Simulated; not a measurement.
CH$_{5}$GaOS

```xyz
9

Ga   -0.4640   -0.0605    1.2040
O     0.2466    0.3754   -0.3693
C     0.3771   -0.5333   -1.4322
S    -0.5020    1.6137    2.6114
H     0.0707    2.4380    1.7164
H    -0.9865   -1.4980    1.4828
H     1.4320   -0.6324   -1.7109
H    -0.1712   -0.1661   -2.3067
H    -0.0028   -1.5368   -1.1954
```

The reactant side of a reaction path; geometry: PBE0-D4/def2-TZVP.

These are results of RKS PBE0-D4/def2-TZVPP, not measurements.

Q: What will maps of the electron density and electron localisation function show?

A: C–O (1.40 Å): the density is about 2.1 e/Å³ at the midpoint, with its minimum of 1.8 e/Å³ about 0.5 Å from C; the ELF peaks at about 0.85 between the atoms (a polar covalent bond).
Ga–O (1.78 Å): ρ at the midpoint is about 0.92 e/Å³; the ELF peaks at about 0.85 in the valence shell of O, 0.6 Å from its nucleus, and is about 0.25 at the midpoint.
Ga–S (2.19 Å): the density is about 0.72 e/Å³ at the midpoint; the ELF peaks at about 0.85 in the valence shell of S, 0.9 Å from its nucleus, and is about 0.70 at the midpoint.
C–H (1.10 Å): ρ at the midpoint is about 2 e/Å³; the ELF climbs to about 1 towards the hydrogen, as it does in any bond to H; a covalent bond by its length.

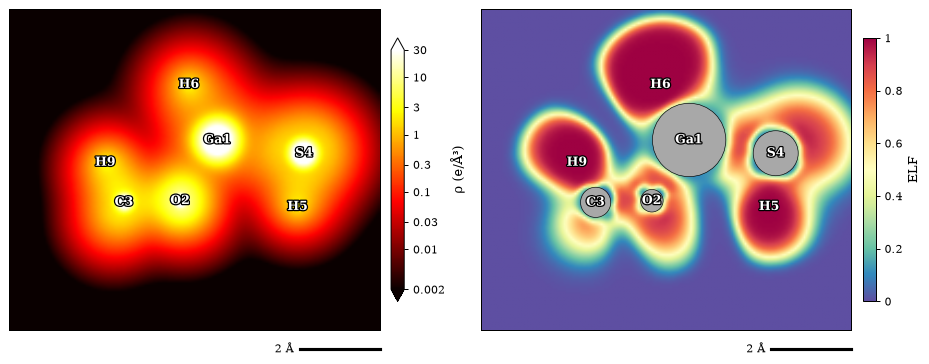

Computed electron density and electron localisation function on the plane of atoms O2, Ga1 and S4, in this order. Grey discs cover the atomic cores in the ELF map. 

Run time: the PBE0-D4/def2-TZVPP run behind this (9 atoms in its input) needed 4.9 s of wall time on 4 threads of Intel Xeon at 2.5 GHz. Command: `dft run in.yaml --threads 4 --pin off --events-out ev --progress --plain --max-ram 9574MiB`. The host was shared, and the program was a development build.
